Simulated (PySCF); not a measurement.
## Single-point calculation of CH₃NO

CH₃NO (Nitrosomethane), multiplicity 3, computed with B2PLYP/def2-TZVP, UKS (PySCF 2.14.0).

The geometry is that of the parent species in another charge or spin state. The geometry comes from this level: GFN2-xTB.

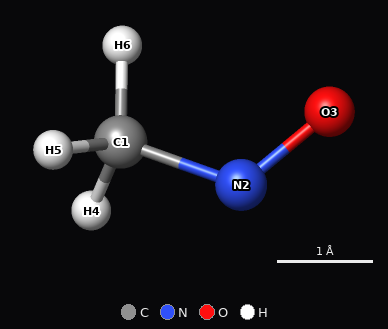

Figure 1. The input geometry (ball-and-stick view, seen at a tilt; atoms are numbered from 1 in the order of the input).

Input (job.py)
```python
from pyscf import gto, dft, mp

system = gto.Mole()
system.atom = '''
C   -0.168550   0.293000  -0.254030
N   -0.089250  -0.906900   0.535100
O    0.956690  -1.125080   1.103810
H   -0.432900  -0.016600  -1.266350
H   -1.013570   0.865160   0.131860
H    0.747570   0.890420  -0.250410
'''
system.spin = 2
system.verbose = 3
system.max_memory = 1860
system.basis = 'def2-tzvp'
system.build()

ks = dft.UKS(system, xc='0.53*HF + 0.47*B88, 0.73*LYP')
ks.grids.level = 5
ks.conv_tol = 1e-10
ks.kernel()
if not ks.converged:
    ks = ks.newton().run(ks.mo_coeff, ks.mo_occ)

pt = mp.MP2(ks, frozen=3).run()
e_tot = ks.e_tot + 0.27 * pt.e_corr
print('PT2 part  %.8f' % (0.27 * pt.e_corr))
print(f'total energy: {e_tot:.8f} hartree')
```

Run as:
```bash
OMP_NUM_THREADS=1 python job.py
```

Log
```
WARN: HOMO -0.118795563490295 >= LUMO -0.233572822117118

converged SCF energy = -169.51782541992  <S^2> = 2.0168821  2S+1 = 3.0112337
E(UMP2) = -170.202731040363  E_corr = -0.684905620442243
E(SCS-UMP2) = -170.181817646699  E_corr = -0.66399222677878
PT2 part  -0.18492452
total energy: -169.70274994 hartree
```

Key numbers

```json
{"quantity": "outcome", "value": "converged"}
{"quantity": "total energy", "value": "−169.702750 hartree"}
{"quantity": "SCF energy", "value": "−169.517825 hartree"}
{"quantity": "basis functions", "value": "111"}
{"quantity": "⟨S²⟩", "value": "2.017"}
{"quantity": "dipole moment", "value": "2.42 D"}
{"quantity": "hardware", "value": "1 thread of Arm Neoverse V1, 24 GiB of memory available, shared host"}
{"quantity": "wall time", "value": "43 s"}
{"quantity": "peak memory", "value": "0.59 GiB"}
```
